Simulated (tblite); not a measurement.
# Geometry relaxation, with input and output: SbI3

The run: geometry relaxation of SbI3, SMILES [I][Sb]([I])[I]. Method and program: IPEA1-xTB, R-SCC (tblite 0.8.0).

The geometry comes from this level: GFN2-xTB.

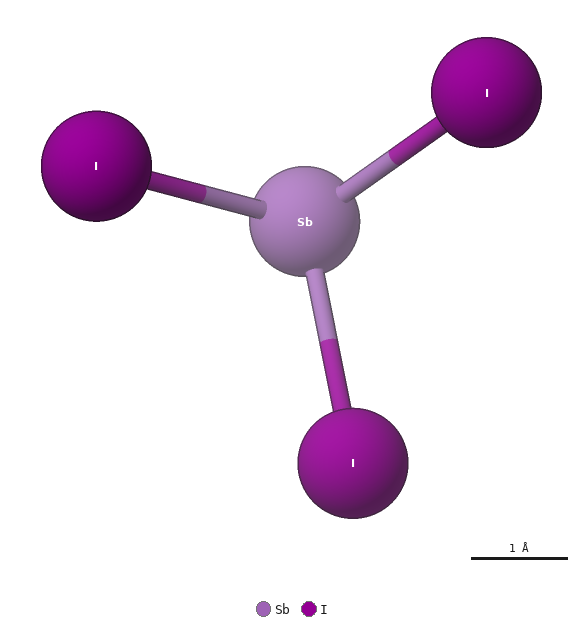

*The input geometry (ball-and-stick view, seen at a tilt). Sticks mark near contacts.*

Bond lengths as drawn: I–Sb 2.74 Å.

Results in brief:

- outcome: converged
- total energy: −14.536148 hartree
- largest force: 0.001 eV/Å
- dipole moment: 3.83 D
- hardware: 1 thread of Intel Xeon @ 2.50GHz (Skylake/Cascade Lake), 189 GiB of memory available, shared host
- wall time: 1.5 s
- peak memory: 0.11 GiB

Notes:

Settings chosen away from the usual ones: fmax.

Input file (calc.py):
```python
import json
import numpy as np
from ase import Atoms
from ase.units import Bohr
from tblite.ase import TBLite
from ase.units import kJ, mol as mol_
from ase.units import Debye
from ase.optimize import LBFGS

atoms = Atoms(["Sb", "I", "I", "I"], positions=Bohr * np.array([
    [-0.007899, 0.011527, 1.893940],
    [4.530051, -0.058582, -0.611062],
    [-2.214343, 3.943480, -0.661820],
    [-2.307828, -3.896426, -0.621077],
]))
start = atoms.get_positions()

atoms.calc = TBLite(method="IPEA1-xTB", charge=0, verbosity=0)
opt = LBFGS(atoms, trajectory="opt.traj", logfile="-")
done = opt.run(fmax=0.005, steps=400)
print("converged:", done, "after", opt.nsteps, "steps")
print(f"Energy: {atoms.get_potential_energy() / (kJ / mol_):.6f} kJ/mol")
print(f"Dipole: {np.linalg.norm(atoms.get_dipole_moment()) / Debye:.4f} D")
for a, q in zip(atoms, atoms.get_charges()):
    print(f"{a.symbol}{a.index + 1} {q:+.4f}")
print("Final positions (angstrom):")
for a in atoms:
    print(f"{a.symbol:<2} {a.x:12.6f} {a.y:12.6f} {a.z:12.6f}")
print(f"largest displacement {np.linalg.norm(atoms.positions - start, axis=1).max():.4f} angstrom")
json.dump(dict(energy=atoms.get_potential_energy(), forces=atoms.get_forces().tolist(), dipole=atoms.get_dipole_moment().tolist(), charges=atoms.get_charges().tolist(),
               symbols=atoms.get_chemical_symbols(), start=start.tolist(), final=atoms.positions.tolist(), success=bool(done)), open("results.json", "w"))
```

Command:
```bash
python calc.py
```

The program's output:
```
Step     Time          Energy          fmax
LBFGS:    0 19:52:28     -395.539629        0.332679
LBFGS:    1 19:52:28     -395.541474        0.248071
LBFGS:    2 19:52:28     -395.544169        0.117696
LBFGS:    3 19:52:28     -395.544808        0.122116
LBFGS:    4 19:52:28     -395.547977        0.088749
LBFGS:    5 19:52:28     -395.548632        0.050293
LBFGS:    6 19:52:28     -395.548746        0.009446
LBFGS:    7 19:52:28     -395.548750        0.001349
converged: True after 7 steps
Energy: -38164.652799 kJ/mol
Dipole: 3.8341 D
Sb1 +0.1804
I2 -0.0601
I3 -0.0601
I4 -0.0601
Final positions (angstrom):
Sb    -0.004131     0.005237     0.956513
I      2.422656    -0.030903    -0.308058
I     -1.184162     2.109557    -0.335329
I     -1.234373    -2.083892    -0.313136
largest displacement 0.0457 angstrom
```

Trajectory as extended XYZ (Å, eV, eV/Å), 8 frames, from step=0 to step=7:
```
4
Properties=species:S:1:pos:R:3:forces:R:3 step=0 energy=-395.53963
Sb   -0.0042    0.0061    1.0022    0.0001  -0.0160  -0.3323
I     2.3972   -0.0310   -0.3234   -0.0233   0.0021   0.1103
I    -1.1718    2.0868   -0.3502    0.0083  -0.0127   0.1066
I    -1.2212   -2.0619   -0.3287    0.0149   0.0266   0.1154
4
Properties=species:S:1:pos:R:3:forces:R:3 step=1 energy=-395.54147
Sb   -0.0042    0.0059    0.9975    0.0001  -0.0102  -0.2479
I     2.3969   -0.0310   -0.3218    0.0147   0.0013   0.0824
I    -1.1717    2.0866   -0.3487   -0.0089   0.0179   0.0798
I    -1.2210   -2.0615   -0.3270   -0.0059  -0.0090   0.0856
4
Properties=species:S:1:pos:R:3:forces:R:3 step=2 energy=-395.54417
Sb   -0.0042    0.0053    0.9830    0.0002   0.0055  -0.0163
I     2.3975   -0.0309   -0.3170    0.1130  -0.0007   0.0060
I    -1.1721    2.0875   -0.3440   -0.0533   0.0965   0.0064
I    -1.2213   -2.0619   -0.3220   -0.0599  -0.1012   0.0039
4
Properties=species:S:1:pos:R:3:forces:R:3 step=3 energy=-395.54481
Sb   -0.0042    0.0052    0.9795    0.0002   0.0063   0.0122
I     2.3994   -0.0309   -0.3158    0.1170  -0.0009  -0.0035
I    -1.1730    2.0891   -0.3429   -0.0551   0.0996  -0.0029
I    -1.2222   -2.0635   -0.3208   -0.0621  -0.1050  -0.0058
4
Properties=species:S:1:pos:R:3:forces:R:3 step=4 energy=-395.54798
Sb   -0.0041    0.0051    0.9592   -0.0003   0.0050   0.0886
I     2.4147   -0.0309   -0.3090    0.0778  -0.0008  -0.0292
I    -1.1804    2.1027   -0.3362   -0.0364   0.0657  -0.0287
I    -1.2302   -2.0769   -0.3140   -0.0411  -0.0699  -0.0307
4
Properties=species:S:1:pos:R:3:forces:R:3 step=5 energy=-395.54863
Sb   -0.0041    0.0052    0.9549   -0.0004   0.0005   0.0503
I     2.4212   -0.0309   -0.3075    0.0291  -0.0002  -0.0167
I    -1.1835    2.1083   -0.3348   -0.0138   0.0253  -0.0169
I    -1.2336   -2.0826   -0.3126   -0.0150  -0.0256  -0.0167
4
Properties=species:S:1:pos:R:3:forces:R:3 step=6 energy=-395.54875
Sb   -0.0041    0.0053    0.9558   -0.0003  -0.0015   0.0093
I     2.4229   -0.0309   -0.3078    0.0028   0.0003  -0.0032
I    -1.1843    2.1097   -0.3351   -0.0014   0.0032  -0.0036
I    -1.2345   -2.0841   -0.3129   -0.0011  -0.0020  -0.0026
4
Properties=species:S:1:pos:R:3:forces:R:3 step=7 energy=-395.54875
Sb   -0.0041    0.0052    0.9565   -0.0002  -0.0012   0.0006
I     2.4227   -0.0309   -0.3081   -0.0002   0.0003  -0.0003
I    -1.1842    2.1096   -0.3353    0.0001   0.0005  -0.0005
I    -1.2344   -2.0839   -0.3131    0.0003   0.0004   0.0002
```

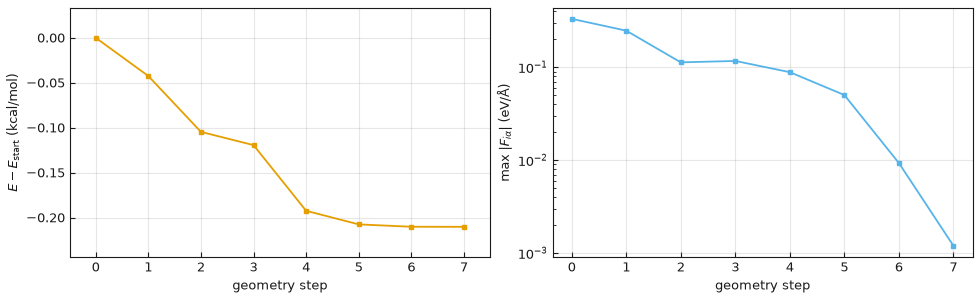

*Progress of the relaxation, step by step (steps are counted from 0).*

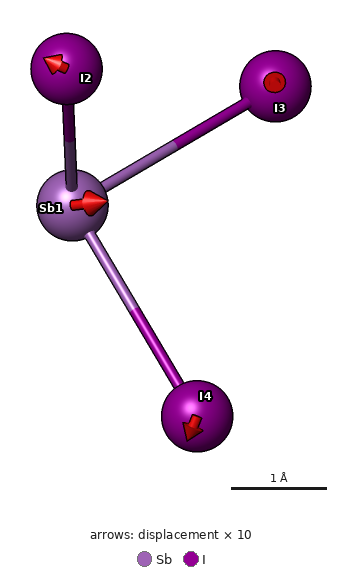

*The starting structure with the displacements as red arrows, magnified 10 times (ball-and-stick view, seen at a tilt). The two geometries are laid on each other by the best rigid fit.*

Over 7 geometry steps the energy falls by 0.21 kcal/mol. The largest force component goes from 0.33 to 0.0012 eV/Å. The atom that moves furthest after the best rigid fit is Sb1 (0.046 Å). Largest moves by element: Sb 0.046 Å, I 0.030 Å. Among the contacts that change: Sb1–I2 2.743 → 2.737 Å. (Atoms are counted from 1 in the order of the input.)
